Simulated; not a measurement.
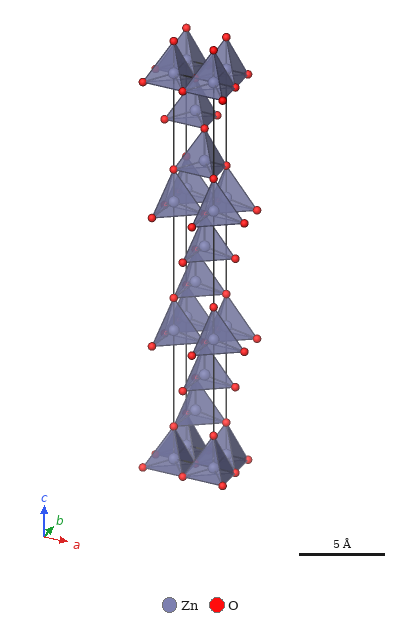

Figure 1. The starting structure (polyhedral view of the cell of the calculation, seen slightly off an axis; polyhedra are completed across the faces of the cell).

## Geometry relaxation of ZnO (part 1 of 2)

The run: geometry relaxation of ZnO (P3m1, 18 atoms in the cell). Method and program: DFT r2SCAN, scalar-relativistic, plane waves, PAW, no spin polarisation.

The structure was built on a prototype by a generator; it need not be a known phase. It belongs to a series of runs on one base structure; here: stacking ABCABCACB.

**The program's output**
```
Engine: dft, x86_64-unknown-linux-gnu
Pseudopotentials: kind: paw
Pseudopotential: Zn, paw, valence charge 12, recommended cutoff 500 eV (meta_gga), Zn.paw
Pseudopotential: O, paw, valence charge 6, recommended cutoff 500 eV (meta_gga), O.paw
Functional definition: r2SCAN
  parameter k0 = 0.174
  parameter k1 = 0.065
  parameter a1 = 4.9479
  exchange = r2scan_x(k0 = k0, k1 = k1, a1 = a1)
  correlation = r2scan_c
Crystal: 18 atoms, lattice volume = 212.570 Å³
Basis set: ecut = 500 eV, 5347 PW (Γ), exchange–correlation on 96×96×720 points (64 copies of the dense FFT grid, shifted against one another)
Bands: 99, of which v1, the nominal top of the filled ones, is band 81 counted from 1 (80 counted from 0)
Symmetry: 6 space group operations
Space group: P3m1 (ITA 156), of the structure as read, at distance tolerance 6.0e-5 Å
k-points: 38 of 288 (time reversal used)
Non-local potential: Zn, projectors of the file, l = 0: 2, l = 1: 2, l = 2: 3, l = 3: 1
Non-local potential: O, projectors of the file, l = 0: 2, l = 1: 2, l = 2: 1
PAW form: soft (Blöchl's): semilocal exchange-correlation on the pseudo side does not see the compensation charge
PAW frozen core: Zn, regenerated for the run's functional (the file was generated under x = pbe(κ = 0.804, μ = 0.2195149727645171), c = pbe(β = 0.06672455060314922))
PAW frozen core: O, regenerated for the run's functional (the file was generated under x = pbe(κ = 0.804, μ = 0.2195149727645171), c = pbe(β = 0.06672455060314922))
PAW one-centre angular grid: Zn, 590 points (default); XC on 261 of its mesh's 2673 points in the sphere
PAW one-centre angular grid: O, 302 points (default); XC on 160 Gauss nodes
Initial density: superposition of atomic densities (neutral atoms: chi_scale 0, normalization atom), corrected by the library's trained network
Initial wavefunctions: pseudopotential atomic-orbital guess
Functional: x = r2scan, c = r2scan; τ floored in thin density (d = 2e-4 eV/Å³)
SCF iter   1: F=—  HF=-35054.098791 eV  |F-HF|=—  |Δ(HF+E_count)|=         —  Δρ=2.02e-2  dr2=4.25e-1  dr2_τ=4.51e-1  ethr=1.77e-3  ⟨swp⟩=5.9  Hψ=13791  notcnv=0  defer=46
preconditioner: auto → Resta (q_TF=auto, 2.608 Å⁻¹)  ε∞=6.6  [insulator: Δε(μ)=1.284 eV  Ē_g=13.758 eV  σ=0.020 eV  W_gap=1.00  n_scr=72 (ndim 8)  ℏωp=32.4 eV  f_vac=0.020  D(μ)=0.00/eV (n_scr^D=0)  ε∞_Penn≈6.6]
SCF iter   2: F=—  HF=-35054.210081 eV  |F-HF|=—  |Δ(HF+E_count)|=   1.11e-1  Δρ=4.91e-3  dr2=4.27e-2  dr2_τ=3.05e-3  ethr=2.63e-4  ⟨swp⟩=2.5  Hψ=7474  notcnv=0  defer=368
SCF iter   3: F=—  HF=-35054.198622 eV  |F-HF|=—  |Δ(HF+E_count)|=   1.15e-2  Δρ=4.77e-3  dr2=2.47e-2  dr2_τ=9.56e-4  ethr=2.63e-5  ⟨swp⟩=2.0  Hψ=6446  notcnv=0  defer=368
SCF iter   4: F=—  HF=-35054.193126 eV  |F-HF|=—  |Δ(HF+E_count)|=   5.50e-3  Δρ=5.51e-4  dr2=5.82e-4  dr2_τ=1.27e-4  ethr=1.52e-5  ⟨swp⟩=3.0  Hψ=6403  notcnv=0  defer=368
SCF iter   5: F=—  HF=-35054.193451 eV  |F-HF|=—  |Δ(HF+E_count)|=   3.25e-4  Δρ=3.05e-4  dr2=1.30e-4  dr2_τ=9.40e-6  ethr=3.59e-7  ⟨swp⟩=2.3  Hψ=5613  notcnv=0  defer=368
SCF iter   6: F=—  HF=-35054.193552 eV  |F-HF|=—  |Δ(HF+E_count)|=   1.01e-4  Δρ=5.90e-5  dr2=7.74e-6  dr2_τ=1.61e-7  ethr=8.02e-8  ⟨swp⟩=2.1  Hψ=5990  notcnv=0  defer=368
SCF iter   7: F=—  HF=-35054.193617 eV  |F-HF|=—  |Δ(HF+E_count)|=   6.42e-5  Δρ=5.04e-5  dr2=3.06e-6  dr2_τ=1.09e-7  ethr=4.78e-9  ⟨swp⟩=2.0  Hψ=6183  notcnv=0  defer=368
SCF iter   8: F=—  HF=-35054.193615 eV  |F-HF|=—  |Δ(HF+E_count)|=   1.93e-6  Δρ=1.50e-5  dr2=4.38e-7  dr2_τ=1.84e-8  ethr=1.89e-9  ⟨swp⟩=2.0  Hψ=6130  notcnv=0  defer=368
SCF iter   9: F=—  HF=-35054.193615 eV  |F-HF|=—  |Δ(HF+E_count)|=   1.09e-7  Δρ=1.17e-5  dr2=2.47e-7  dr2_τ=2.74e-8  ethr=6.17e-11  ⟨swp⟩=11.0  Hψ=18900  notcnv=0
SCF iter  10: F=-35054.193615 eV  HF=-35054.193615 eV  |F-HF|=1.10e-8  |Δ(HF+E_count)|=   5.56e-8  Δρ=3.22e-6  dr2=1.73e-8  dr2_τ=2.12e-9  ethr=6.17e-11  ⟨swp⟩=2.2  Hψ=13289  notcnv=0
SCF 1 converged in 10 iterations: F = -35054.193615 eV  dr2 = 1.73e-8
  greatest PAW one-centre occupation: 0.987 electrons in one spin orbital (limit 2), on the Zn atom at site 2 (counted from 0), in its partial waves of l = 2
relax step   1: F+E_penalty+E_count = -35054.19361468 eV  Δ(F+E_penalty+E_count) = +0.000e0 eV  max|allowed force component| = 1.586e-1 eV/Å  Δτ_max = 0.0000 Å  P = -0.096 GPa  Ω = 212.570 Å³  (10 SCF iters, dr2 threshold 1.00e-7 eV, accepted)
Crystal: 18 atoms, lattice volume = 212.473 Å³
Basis set: ecut = 500 eV, 5359 PW (Γ), exchange–correlation on 96×96×720 points (64 copies of the dense FFT grid, shifted against one another)
Initial density: handed on by an earlier stage of this run
Initial wavefunctions: those handed on with the density
iter 1 solved again at ethr=3.00e-7 eV; its pass at ethr=3.10e-3 eV (dr2=4.87e-4 eV) is discarded
SCF iter   1: F=—  HF=-35054.204118 eV  |F-HF|=—  |Δ(HF+E_count)|=         —  Δρ=8.00e-4  dr2=5.40e-4  dr2_τ=3.74e-3  ethr=3.00e-7  ⟨swp⟩=3.6  Hψ=17529  notcnv=0
preconditioner: auto → Resta (q_TF=auto, 2.608 Å⁻¹)  ε∞=6.7  [insulator: Δε(μ)=1.151 eV  Ē_g=13.558 eV  σ=0.020 eV  W_gap=1.00  n_scr=72 (ndim 8)  ℏωp=32.4 eV  f_vac=0.022  D(μ)=0.00/eV (n_scr^D=0)  ε∞_Penn≈6.7]
SCF iter   2: F=—  HF=-35054.206077 eV  |F-HF|=—  |Δ(HF+E_count)|=   1.96e-3  Δρ=4.40e-4  dr2=1.61e-4  dr2_τ=4.96e-6  ethr=3.00e-7  ⟨swp⟩=2.0  Hψ=7524  notcnv=0
SCF iter   3: F=—  HF=-35054.206072 eV  |F-HF|=—  |Δ(HF+E_count)|=   5.70e-6  Δρ=8.59e-5  dr2=1.28e-5  dr2_τ=1.61e-6  ethr=9.96e-8  ⟨swp⟩=2.9  Hψ=7529  notcnv=0
SCF iter   4: F=—  HF=-35054.206077 eV  |F-HF|=—  |Δ(HF+E_count)|=   5.70e-6  Δρ=4.94e-5  dr2=3.32e-6  dr2_τ=2.92e-7  ethr=7.88e-9  ⟨swp⟩=2.0  Hψ=6695  notcnv=0
SCF iter   5: F=-35054.206078 eV  HF=-35054.206078 eV  |F-HF|=9.70e-8  |Δ(HF+E_count)|=   3.94e-7  Δρ=1.93e-5  dr2=7.23e-7  dr2_τ=2.93e-8  ethr=1.11e-9  ⟨swp⟩=7.2  Hψ=16621  notcnv=0
SCF 2 converged in 5 iterations: F = -35054.206078 eV  dr2 = 7.23e-7
relax step   2: F+E_penalty+E_count = -35054.20607771 eV  Δ(F+E_penalty+E_count) = -1.246e-2 eV  max|allowed force component| = 1.030e-1 eV/Å  Δτ_max = 0.0035 Å  P = -0.053 GPa  Ω = 212.473 Å³  energy of the carried Pulay correction = +6.214e-5 eV  (5 SCF iters, dr2 threshold 1.80e-6 eV, accepted)
Crystal: 18 atoms, lattice volume = 212.338 Å³
Basis set: ecut = 500 eV, 5349 PW (Γ), exchange–correlation on 96×96×720 points (64 copies of the dense FFT grid, shifted against one another)
iter 1 solved again at ethr=6.49e-8 eV; its pass at ethr=3.10e-3 eV (dr2=1.05e-4 eV) is discarded
SCF iter   1: F=—  HF=-35054.210102 eV  |F-HF|=—  |Δ(HF+E_count)|=         —  Δρ=4.01e-4  dr2=1.62e-4  dr2_τ=1.51e-3  ethr=6.49e-8  ⟨swp⟩=3.1  Hψ=18988  notcnv=0
preconditioner: auto → Resta (q_TF=auto, 2.608 Å⁻¹)  ε∞=6.7  [insulator: Δε(μ)=1.147 eV  Ē_g=13.564 eV  σ=0.020 eV  W_gap=1.00  n_scr=72 (ndim 8)  ℏωp=32.4 eV  f_vac=0.022  D(μ)=0.00/eV (n_scr^D=0)  ε∞_Penn≈6.7]
SCF iter   2: F=—  HF=-35054.211199 eV  |F-HF|=—  |Δ(HF+E_count)|=   1.10e-3  Δρ=2.17e-4  dr2=4.71e-5  dr2_τ=2.79e-6  ethr=6.49e-8  ⟨swp⟩=2.0  Hψ=6840  notcnv=0
SCF iter   3: F=—  HF=-35054.211203 eV  |F-HF|=—  |Δ(HF+E_count)|=   3.95e-6  Δρ=7.21e-5  dr2=8.78e-6  dr2_τ=9.65e-7  ethr=2.91e-8  ⟨swp⟩=2.0  Hψ=6810  notcnv=0
SCF iter   4: F=-35054.211203 eV  HF=-35054.211203 eV  |F-HF|=2.98e-7  |Δ(HF+E_count)|=   4.91e-8  Δρ=3.25e-5  dr2=1.49e-6  dr2_τ=1.05e-7  ethr=1.11e-9  ⟨swp⟩=5.4  Hψ=18958  notcnv=0
SCF 3 converged in 4 iterations: F = -35054.211203 eV  dr2 = 1.49e-6
relax step   3: F+E_penalty+E_count = -35054.21120308 eV  Δ(F+E_penalty+E_count) = -5.125e-3 eV  max|allowed force component| = 3.807e-2 eV/Å  Δτ_max = 0.0014 Å  P = +0.024 GPa  Ω = 212.338 Å³  energy of the carried Pulay correction = +1.485e-4 eV  (4 SCF iters, dr2 threshold 1.80e-6 eV, accepted)
Crystal: 18 atoms, lattice volume = 212.372 Å³
iter 1 solved again at ethr=3.80e-7 eV; its pass at ethr=3.10e-3 eV (dr2=6.16e-4 eV) is discarded
SCF iter   1: F=—  HF=-35054.211801 eV  |F-HF|=—  |Δ(HF+E_count)|=         —  Δρ=8.08e-4  dr2=6.10e-4  dr2_τ=3.63e-3  ethr=3.80e-7  ⟨swp⟩=3.0  Hψ=15417  notcnv=0
preconditioner: auto → Resta (q_TF=auto, 2.608 Å⁻¹)  ε∞=6.7  [insulator: Δε(μ)=1.146 eV  Ē_g=13.561 eV  σ=0.020 eV  W_gap=1.00  n_scr=72 (ndim 8)  ℏωp=32.4 eV  f_vac=0.022  D(μ)=0.00/eV (n_scr^D=0)  ε∞_Penn≈6.7]
SCF iter   2: F=—  HF=-35054.212159 eV  |F-HF|=—  |Δ(HF+E_count)|=   3.58e-4  Δρ=3.62e-4  dr2=1.18e-4  dr2_τ=6.13e-6  ethr=3.77e-7  ⟨swp⟩=2.0  Hψ=6871  notcnv=0
SCF iter   3: F=—  HF=-35054.212150 eV  |F-HF|=—  |Δ(HF+E_count)|=   8.93e-6  Δρ=6.05e-5  dr2=4.36e-6  dr2_τ=4.88e-7  ethr=7.31e-8  ⟨swp⟩=2.2  Hψ=5998  notcnv=0
SCF iter   4: F=—  HF=-35054.212209 eV  |F-HF|=—  |Δ(HF+E_count)|=   5.83e-5  Δρ=3.19e-5  dr2=1.32e-6  dr2_τ=8.47e-8  ethr=2.69e-9  ⟨swp⟩=2.0  Hψ=6518  notcnv=0
SCF iter   5: F=—  HF=-35054.212209 eV  |F-HF|=—  |Δ(HF+E_count)|=   1.46e-7  Δρ=1.43e-5  dr2=3.10e-7  dr2_τ=1.00e-8  ethr=8.16e-10  ⟨swp⟩=2.0  Hψ=6498  notcnv=0
SCF iter   6: F=-35054.212209 eV  HF=-35054.212209 eV  |F-HF|=3.13e-9  |Δ(HF+E_count)|=   2.29e-8  Δρ=3.95e-6  dr2=3.73e-8  dr2_τ=2.04e-9  ethr=5.59e-11  ⟨swp⟩=5.7  Hψ=14838  notcnv=0
SCF 4 converged in 6 iterations: F = -35054.212209 eV  dr2 = 3.73e-8
relax step   4: F+E_penalty+E_count = -35054.21220892 eV  Δ(F+E_penalty+E_count) = -1.006e-3 eV  max|allowed force component| = 9.514e-3 eV/Å  Δτ_max = 0.0032 Å  P = +0.001 GPa  Ω = 212.372 Å³  energy of the carried Pulay correction = +1.272e-4 eV  (6 SCF iters, dr2 threshold 9.06e-8 eV, accepted)
Initial wavefunctions: pseudopotential atomic-orbital guess (no wavefunctions were taken with the density)
iter 1 solved again at ethr=8.72e-8 eV; its pass at ethr=3.10e-3 eV (dr2=1.41e-4 eV) is discarded
SCF iter   1: F=—  HF=-35054.211974 eV  |F-HF|=—  |Δ(HF+E_count)|=         —  Δρ=1.29e-4  dr2=7.46e-7  dr2_τ=5.11e-7  ethr=8.72e-8  ⟨swp⟩=3.5  Hψ=24956  notcnv=0  defer=3
SCF iter   2: F=—  HF=-35054.212111 eV  |F-HF|=—  |Δ(HF+E_count)|=   1.37e-4  Δρ=6.53e-5  dr2=1.97e-7  dr2_τ=3.02e-6  ethr=4.60e-10  ⟨swp⟩=2.0  Hψ=6788  notcnv=0  defer=3
SCF iter   3: F=—  HF=-35054.212127 eV  |F-HF|=—  |Δ(HF+E_count)|=   1.66e-5  Δρ=1.58e-6  dr2=3.60e-9  dr2_τ=4.60e-10  ethr=1.22e-10  ⟨swp⟩=2.0  Hψ=6801  notcnv=0  defer=3
SCF iter   4: F=—  HF=-35054.212127 eV  |F-HF|=—  |Δ(HF+E_count)|=  9.97e-10  Δρ=8.23e-7  dr2=1.27e-9  dr2_τ=1.02e-10  ethr=2.22e-12  ⟨swp⟩=2.0  Hψ=6822  notcnv=0  defer=3
SCF iter   5: F=-35054.212127 eV  HF=-35054.212127 eV  |F-HF|=1.46e-10  |Δ(HF+E_count)|=  1.96e-10  Δρ=3.00e-7  dr2=1.26e-10  dr2_τ=1.24e-11  ethr=1.00e-12  ⟨swp⟩=4.0  Hψ=17038  notcnv=0
SCF 5 converged in 5 iterations: F = -35054.212127 eV  dr2 = 1.26e-10
relax step   5: F+E_penalty+E_count = -35054.21212739 eV  Δ(F+E_penalty+E_count) = +8.154e-5 eV  max|allowed force component| = 9.552e-3 eV/Å  Δτ_max = 0.0000 Å  P = +0.001 GPa  Ω = 212.372 Å³  stress off target by 1.96e-2 GPa  SCF on the basis re-selected at this cell (its energy is not comparable with the rows above)  (5 SCF iters)
```

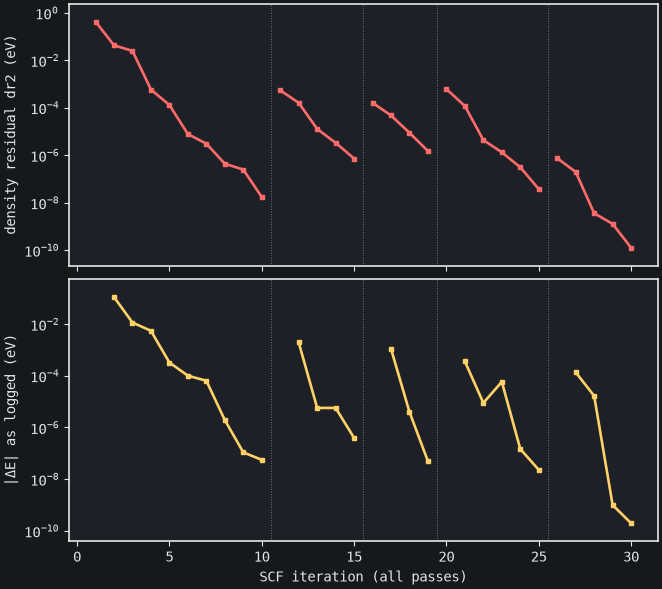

Figure 2. Convergence of the self-consistent field: density residual dr2 and size of the energy change against the SCF iteration. The dotted lines part the SCF passes of the relaxation: geometry steps, rejected trials and re-solves on a re-selected basis. The 5 passes take 4 to 10 iterations each, 30 in all.

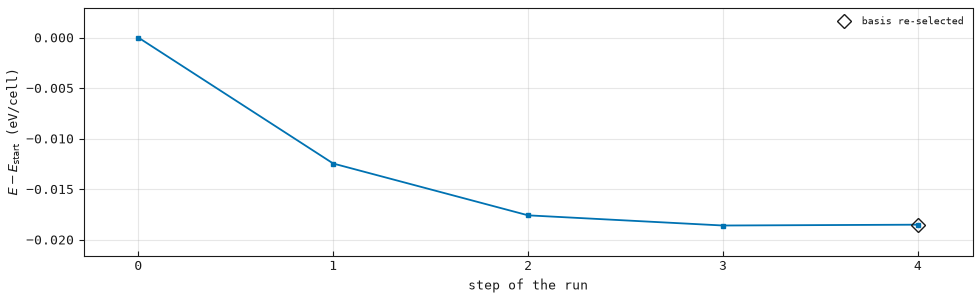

Figure 3. Progress of the relaxation, step by step (the first geometry is step 0 here and step 1 in the log).

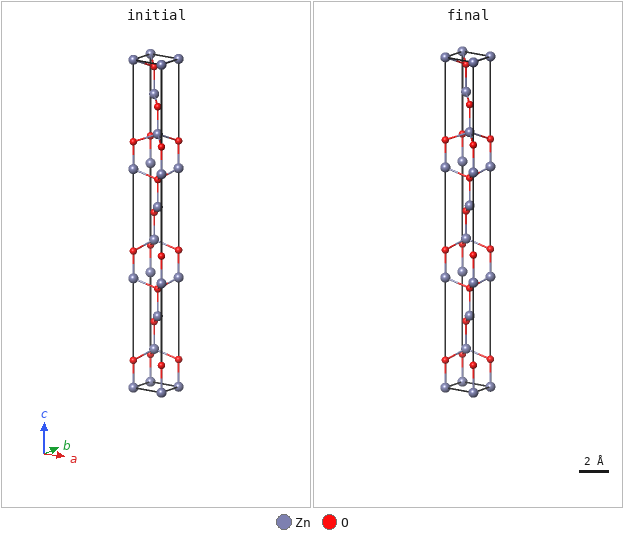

Figure 4. Before (left) and after (right) the relaxation, at one scale (ball-and-stick view of the cell of the calculation, seen slightly off an axis). The largest moves relative to the cell, 0.005 Å, are those of Zn3 and O12. Largest moves by element: O 0.005 Å, Zn 0.004 Å. The drawn cell changes as follows: a = b 3.235 → 3.222 Å (−0.4 %), c 23.451 → 23.628 Å (+0.8 %); the volume changes by −0.1 %. Among the contacts that change: Zn11–O12 1.954 → 1.973 Å, O10–Zn11 1.978 → 1.972 Å. The space group stays P3m1 (No. 156). Over 3 geometry steps the energy falls by 18.6 meV per cell of the calculation. Largest force component: 0.16 eV/Å at the start, 0.0096 eV/Å at the end. The pressure goes from −0.10 to 0.00 GPa. A last SCF at the same geometry on a re-selected plane-wave basis shifts the energy by +0.1 meV per cell of the calculation. (Atoms are counted from 1 in the order of the input.)

```
basis re-selected at this cell: Δ(F+E_penalty+E_count) = +8.154e-5 eV, ΔP = -0.000 GPa vs the last step (what re-selecting the basis moved, of the pressure what is left beyond the Pulay correction that the steps carried, after the strain that the cell walked since its last selection, with what the two solves' SCF thresholds leave and, on support functions, any second-order correction that the steps lacked; it is no measure of the basis error at this ecutwfc). This SCF's stress stands 1.96e-2 GPa from its target on what of the cell is left free (relax.cell.stress_tol is 5.00e-2 GPa) and its largest allowed force component is 9.55e-3 eV/Å (relax.f_tol is 1.00e-2 eV/Å): within both
SCF converged after 5 iterations
Free energy (F): -35054.212127 eV
Harris-Foulkes:  -35054.212127 eV  (|F-HF|=1.46e-10)
Internal energy: -35054.212127 eV  (E = F + TS)
E sigma→0 (E₀):  -35054.212127 eV
Fermi energy:    7.556405 eV
--- Per-component energies (eV) ---
  E_band       = 223.233104
  E_kinetic    = 2757.290115
  E_local      = -17987.559196  (includes V_loc(G=0)·N_el)
  E_nonlocal   = 6040.497307
  E_hartree    = 7419.382947
  E_xc         = -1767.515313
  E_vxc        = -1421.095379  (∫ρ·V_xc dr)
  E_paw        = -18129.513453  (= ΣΔE_a)
  E_vpaw       = -4090.878943  (= ΣTr[D̂ρ^β])
  E_aug_tail   = 0.008465  (compensation charges beyond the density's cutoff)
  E_vtau       = 86.205950  (kinetic-family band-sum trace: ∫τ·v_τ [+ j·A + Jᵃ·Aᵃ] dr)
  E_ewald      = -13384.871963
  E_core_change = -1.931037  (= ΣΔE_core)
  E_smearing   = -0.000000  (= −TS)
  E_closure    = 0.000000  (closes the sum)
  Σ components = -35054.212127   (vs F -35054.212127, Δ=0.00e0)
--- Forces (eV/Å), atoms counted from 1 ---
  atom   1  Zn     0.00000000     0.00000000    -0.00958345
  atom   2  O      0.00000000     0.00000000     0.00928168
  atom   3  Zn    -0.00000000     0.00000000    -0.00859633
  atom   4  O     -0.00000000     0.00000000     0.00866049
  atom   5  Zn    -0.00000000     0.00000000    -0.00860152
  atom   6  O      0.00000000     0.00000000     0.00849513
  atom   7  Zn    -0.00000000     0.00000000    -0.00866869
  atom   8  O     -0.00000000     0.00000000     0.00857552
  atom   9  Zn    -0.00000000     0.00000000    -0.00854722
  atom  10  O      0.00000000     0.00000000     0.00843228
  atom  11  Zn    -0.00000000     0.00000000    -0.00860745
  atom  12  O      0.00000000     0.00000000     0.00863164
  atom  13  Zn    -0.00000000     0.00000000    -0.00943236
  atom  14  O      0.00000000     0.00000000     0.00935653
  atom  15  Zn     0.00000000    -0.00000000    -0.00842239
  atom  16  O      0.00000000    -0.00000000     0.00853497
  atom  17  Zn     0.00000000    -0.00000000    -0.00859128
  atom  18  O      0.00000000    -0.00000000     0.00851593
  max |Σ_I F_I| component: 5.67e-4 eV/Å
--- Stress (GPa, compression-positive) ---
       -0.008543       0.000000      -0.000000
        0.000000      -0.008543      -0.000000
       -0.000000      -0.000000       0.019614
  P = ⅓ Tr σ = 0.0008 GPa (0.008 kbar)
--- Band table (eV; the first three rows and the last of 38) ---
```

The r2SCAN cell relaxation behind this (18 atoms in its input) took 13 min of wall time on one thread of Intel Xeon at 2.7 GHz, with a peak memory of 1.3 GiB. Launch command: `dft run input.yaml --threads 1 --pin off --max-ram 2560MiB --backend cpu --events-out ev --progress --plain --runs-dir out`. The host was shared, so the time is rough. The program was a development build.
